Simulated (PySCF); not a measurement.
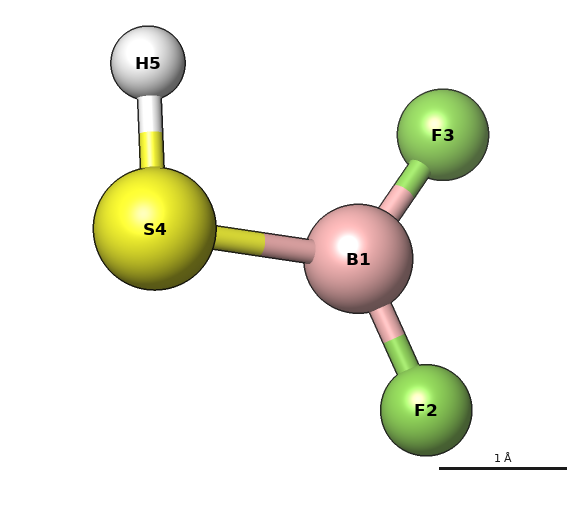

The atoms are numbered. Computed geometry: PBE0-D4/def2-TZVP optimisation. No frequency run is at hand to confirm it as a minimum.

Give these bond angles: F2–B1–F3, F2–B1–S4, F3–B1–S4, B1–S4–H5.

```json
{"angle": "F2–B1–F3", "degrees": "118.2"}
{"angle": "F2–B1–S4", "degrees": "119.2"}
{"angle": "F3–B1–S4", "degrees": "122.6"}
{"angle": "B1–S4–H5", "degrees": "94.6"}
```

Cost: a run of the PBE0-D4/def2-TZVP relaxation behind this (5 atoms in its input) took 15 s of wall time on 4 threads of Arm Neoverse V2. The host was shared, so the time is rough.
